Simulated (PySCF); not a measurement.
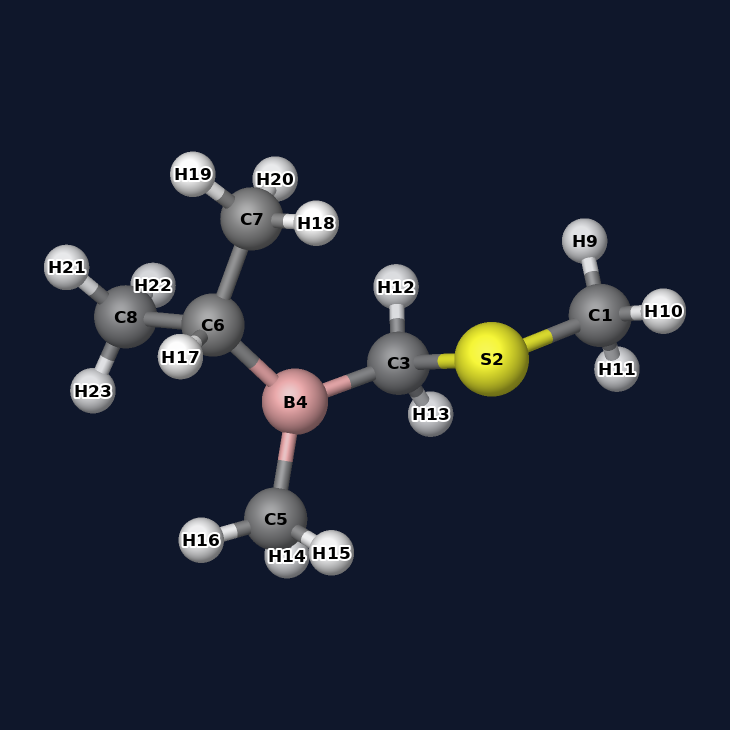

The geometry was computed by an optimisation with GFN2-xTB. No frequency run is at hand to confirm it as a minimum. Electric field gradients from the ground-state density, PBE0/pcSseg-1 (PySCF 2.14.0), non-relativistic apart from any core potentials.

Give the largest field-gradient component, the quadrupole coupling constant and the asymmetry for 33S at S2 (Q = −67.81 mb), 11B at B4 (Q = 40.59 mb).

| atom | V_zz (a.u.) | e²qQ/h (MHz) | η |
| --- | --- | --- | --- |
| S2 | −3.255 | 51.9 | 0.60 |
| B4 | 0.598 | 5.70 | 0.09 |

The geometry is semi-empirical. Around B such bond lengths and angles can be off by a tenth of an ångström or more and by several degrees, and values that hang on the shape move with them.

The PBE0/pcSseg-1 NMR shielding run behind this (23 atoms in its input) took 43 s on one thread of Arm Neoverse V2, with a peak memory of 0.98 GiB. The host was shared with other jobs, which can slow a run.
